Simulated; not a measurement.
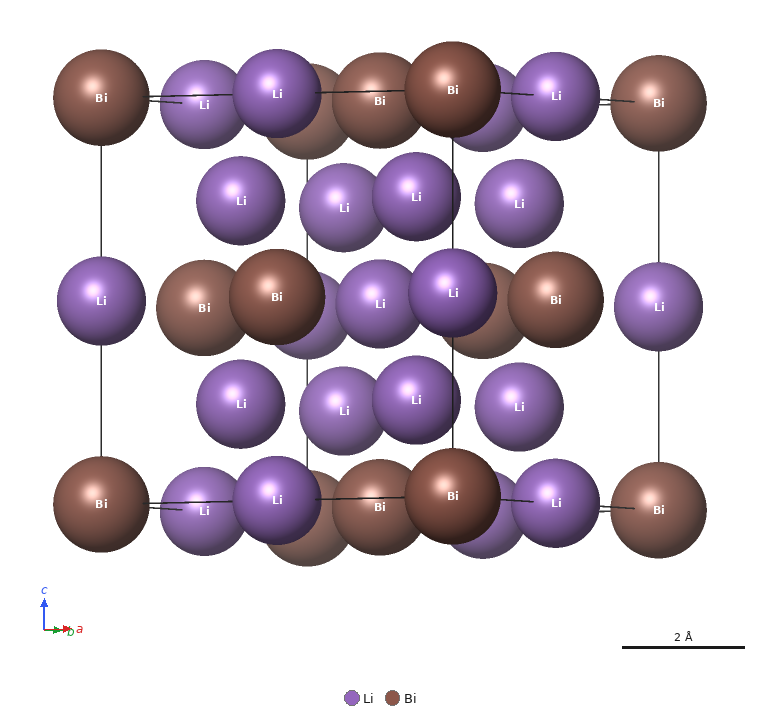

*The structure as given in the input (spheres-only view of the cell 4 times as large as that of the calculation, set on its symmetry axes, seen at an oblique angle). An atom can appear more than once, as a periodic image.*

**Li3Bi: single-point calculation**

System: Li3Bi (Fm-3m, 4 atoms in the cell).
Method: DFT, PBE, plane waves, PAW.

The structure was built on a prototype by a generator. The geometry comes from this level: r2SCAN.

**Input file**
```yaml
crystal:
  lattice:
    - [0.0, 3.3506945799, 3.3506945799]
    - [3.3506945799, 0.0, 3.3506945799]
    - [3.3506945799, 3.3506945799, 0.0]
  atoms:
    - { symbol: Li, position: [0.25, 0.25, 0.25] }
    - { symbol: Li, position: [0.75, 0.75, 0.75] }
    - { symbol: Li, position: [0.5, 0.5, 0.5] }
    - { symbol: Bi, position: [0.0, 0.0, 0.0] }
kpoints:
  mp_grid: { grid: [4, 4, 4] }
hamiltonian:
  xc: pbe
scf:
  occupations: { method: fixed }
output:
  optics:
    e_range: [12, 0]
    de: 0.2
    sigma: 0.03
    scissors: 1.0
    scheme: gaussian
    bands: scf
```

Command:
```bash
dft run input.yaml --threads 4 --pin off --max-ram 3686MiB --backend cpu --events-out ev --progress --plain --runs-dir out
```

**The program's output**
```
Error: invalid value for `output.optics.e_range`: [12, 0] eV must be finite with min < max
```

**Outcome**

| quantity | value |
| --- | --- |
| outcome | refused by the program |
| space group (tolerance 0.01 Å) | Fm-3m (225) |
| hardware | 4 threads of Arm Neoverse V2, 24 GiB of memory available, shared host |

Some settings of this run were drawn to be unusual or wrong. The program refused the input: “invalid value for `output.optics.e_range`: [12, 0] eV must be finite with min < max”

Timing: the run behind this (4 atoms in its input) lasted 0.05 s of wall time on 4 threads of Arm Neoverse V2. The machine was shared, and the program was a development build.
